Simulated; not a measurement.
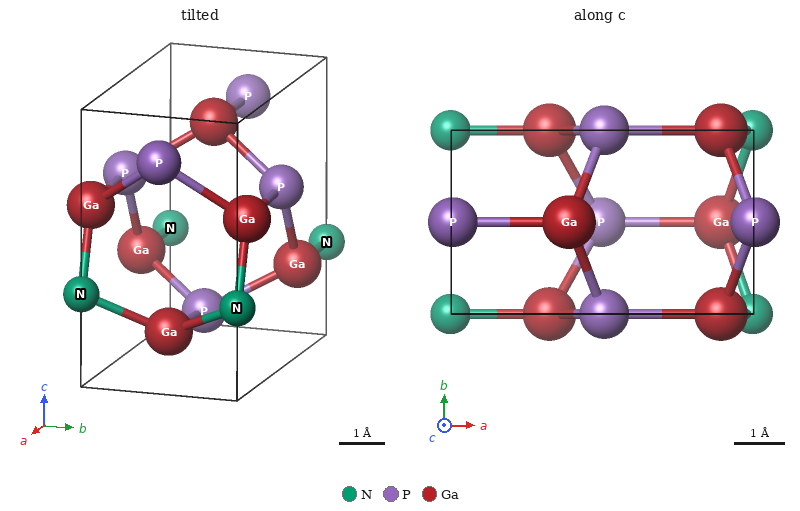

Crystal structure, ball-and-stick style, seen slightly off an axis and along the c axis. Lines trace the edges of the conventional unit cell.

Ga4P3N, space group Pm (No. 6), a = 6.05 Å, b = 3.68 Å, c = 6.39 Å, α = 90.00°, β = 90.30°, γ = 90.00°.

All computed values are from difference of finished runs, DFT, HSE06, plane waves, PAW. Settings: E_cut = 420 eV.

Is the electronic structure metallic or gapped?

A semiconductor at this level, with a gap of 0.30 eV.

Provenance: a structure type filled with these elements by a generator (whether the compound takes this form wasn't checked). Earlier steps of the study, as a rule a relaxation of our own, may have changed the cell and positions, so they can lie some per cent off the listed ones. It was the input of a calculation with the program.
